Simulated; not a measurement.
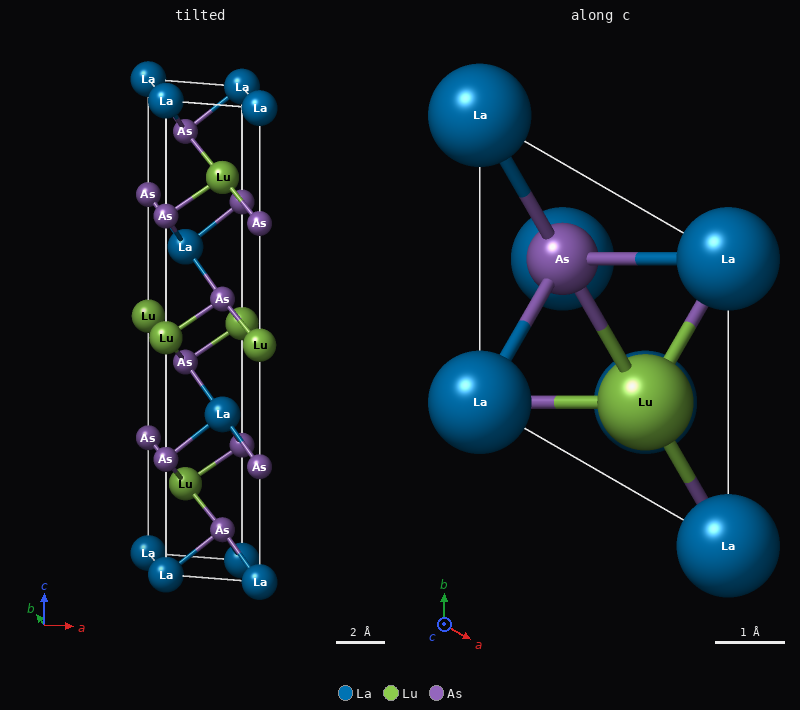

The crystal in a ball-and-stick representation, seen slightly off an axis and along the c axis. The edges of the conventional unit cell are marked.

LaLuAs$_{2}$, space group R-3m (No. 166), a = 4.206 Å, b = 4.206 Å, c = 20.525 Å, α = 90.00°, β = 90.00°, γ = 120.00°. It goes back to a structure type filled with these elements by a generator (whether the compound takes this form wasn't checked). Earlier steps of the study may have refined or changed the cell and positions. The program was used for an electronic-structure calculation on it.

This one geometry was computed with an electronic-structure code (DFT, plane waves, PAW) at three levels of theory: PBE with spin-orbit coupling, r2SCAN and PBE. It was relaxed beforehand with r2SCAN.

> How does the band gap change with the level of theory?

All levels give a metal.

> Collect the results in a table.

| level | cutoff (eV) | k-mesh of the run's cell | gap (eV) | pressure (GPa) |
| --- | --- | --- | --- | --- |
| PBE with spin-orbit coupling | 420 | 8×8×8 | metal | 0.1 |
| r2SCAN | 500 | 8×8×8 | metal | 0.0 |
| PBE | 420 | 8×8×8 | metal | 0.2 |

Gaps are taken on the k-mesh, the band path or extra points of each run.

Timing: 3 timed runs behind this (inputs of 4 atoms) needed 48 s to 2.8 min of wall time each, on 2 threads (processor not recorded). Of these: PBE band structure, 48 s; r2SCAN single point, 88 s. Launch command: `dft run input.yaml --threads 2 --pin off --max-ram 2211MiB --backend cpu --events-out ev --progress --plain --runs-dir out`. This isn't a like-for-like benchmark. The program was a development build.
